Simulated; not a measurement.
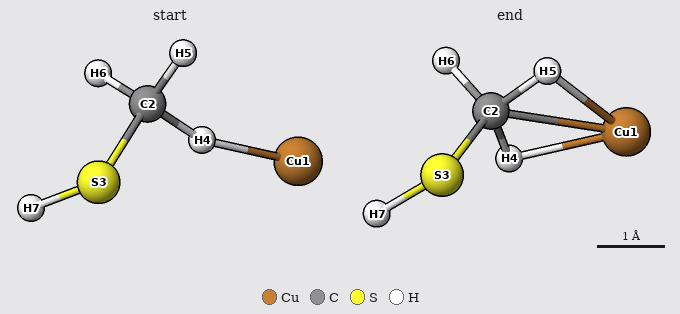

The structure of CH$_{4}$CuS (charge +1) before (left) and after (right) a relaxation, at one scale.

The picture is a ball-and-stick view, seen from a free direction.

The run prepares the start of a later molecular dynamics calculation, from a guessed geometry.

Theory: RKS revPBE-D4/def2-SVP.

Input file:
```yaml
crystal:
  periodic: [false, false, false]
  atoms:
    - { symbol: Cu, position_ang: [-0.0055, 0.0515, -2.7326] }
    - { symbol: C, position_ang: [-0.3079, -0.2544, 0.188] }
    - { symbol: S, position_ang: [0.1486, 1.1034, 1.2708] }
    - { symbol: H, position_ang: [0.0, -0.0253, -0.9603] }
    - { symbol: H, position_ang: [-1.3887, -0.365, 0.2122] }
    - { symbol: H, position_ang: [0.1775, -1.1834, 0.4627] }
    - { symbol: H, position_ang: [1.376, 0.6732, 1.5592] }
total_charge: 1
basis:
  gaussian: { orbitals: def2-SVP }
hamiltonian:
  xc: revpbe
  dispersion: d4
relax:
  f_tol: 0.02
  max_steps: 40
scf:
  lower_state_search: "off"
output:
  orbitals: {}
```

Run as
```bash
dft run input.yaml --threads 1 --pin off --max-ram 2048MiB --backend cpu --events-out ev --progress --plain --runs-dir out
```

> What changed between the two?

The largest move after the best rigid fit is that of Cu1, 0.80 Å. By element the largest moves are Cu 0.80 Å, H 0.65 Å, C 0.20 Å, S 0.13 Å. Some distances before and after: Cu1–H5 3.280 → 2.014 Å, Cu1–C2 2.952 → 2.234 Å, C2–H4 1.211 → 1.161 Å, C2–H5 1.087 → 1.128 Å. New bonds form, among them: Cu1–H5 (3.28 → 2.01 Å). Among the angles between lasting bonds that change: Cu1–H4–C2 162.7° → 95.9°, H4–C2–H5 107.1° → 117.0°, H5–C2–H6 110.6° → 105.3°. Among other motions, torsion angles change about C2–S3 by about 30°. Over 10 accepted moves (11 points after the start) the energy falls by 4.70 kcal/mol. Largest force component: 1.1 eV/Å at the start, 0.019 eV/Å at the end. The line search rejected the trial step at point 7 of the run, counted from 0.

Timing: the revPBE-D4/def2-SVP relaxation behind this (7 atoms in its input) took 21 s (wall time) on one thread of Arm Neoverse V2, with a peak memory of 0.12 GiB. The host was shared, so the time is rough. The program was a development build.
